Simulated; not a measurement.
# W/GaN/HfC: predicting the conductance of a thicker barrier

How it was computed: unnamed code, plane waves with PAW datasets, PBE. Interfaces are relaxed in a short slab (with D3(BJ) where the barrier is layered), set between ideal electrode layers that go on as semi-infinite leads, and the zero-bias conductance G at 300 K comes from T(E) on a typed mesh. The error is the largest of the program's estimates from energy step, mesh, the leads' potential steps and neutrality; its separate bound for narrow resonances between the energies solved isn't counted and can be far larger. The lower electrode is W (bcc 001), the upper HfC (rock salt 001) and the barrier GaN (zinc blende 001), on a net of side 3.17 Å; d is the distance between the electrodes' last planes.

The runs shown:

```tsv
planes in the barrier	d (Å)	G (S/m²)	error (%)	lead step (meV)
5	8.48	1.80e12	73	68
7	10.79	1.11e12	80	68
```

Q: A further run has 9 planes, d = 13.10 Å. Fit G ∝ exp(−βd) to the rows shown and predict its conductance.

**Worked fit.** Through two points, β = ln(1.80e12 / 1.11e12) / (10.79 − 8.48) = 0.48 / 2.31 = 0.209 Å⁻¹. From the last point shown, G = 1.11e12 × exp(−0.209 × 2.31) = 6.87e11 S/m².

**The withheld run.** The run gave 7.66e11 S/m², with an error estimate of 77 % and a lead step of 68 meV. The prediction is 0.897 times that, too low by 10 %. That lies within the runs' own error estimates, carried through the fit.

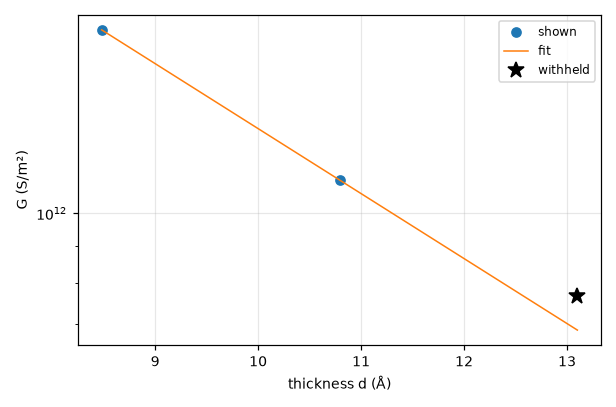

Fit and withheld run.

Caveats: The interfaces are ideal, one cell wide, strained to a common net and relaxed from one registry with their symmetry kept. PBE's gaps are too small, so true decay constants are likely larger where the Fermi level lies deep in a gap. No spin-orbit coupling, phonons, disorder or image charges enter. The rows shown are chosen by tests on error estimates (under 100 to 120 %), lead steps (under 150 meV, though the program warns over 25), intact interfaces and, for fits, a steady trend in the rows shown; the data set holds 414 series of this kind, and not all pass.

Wall times in the study that this comes from, which may hold more runs than are used here (PBE, cutoff 420 eV), all on 4 threads of Arm Neoverse V2, shared host:

| run | formula | atoms | k-mesh | wall time |
| --- | --- | --- | --- | --- |
| cell relaxation | W | 2 | 10×10×10 | 4.1 s |
| cell relaxation | HfC | 4 | 10×10×7 | 6.9 s |
| relaxation of atoms | Hf4Ga5W4C4N4 | 21 | 8×8×1 | 7.7 min |
| SCF and transmission | Hf12Ga3W11C12N2 | 40 | 8×8×1 | 9.1 min |
| SCF and transmission | Hf12Ga4W11C12N3 | 42 | 8×8×1 | 12 min |
| SCF and transmission | Hf12Ga5W11C12N4 | 44 | 8×8×1 | 10 min |

[Logs are printed without paths, hosts, clocks, repeated set-up lines and the standing remarks that a program may print on its own settings, such as how far it seeks lower states.]
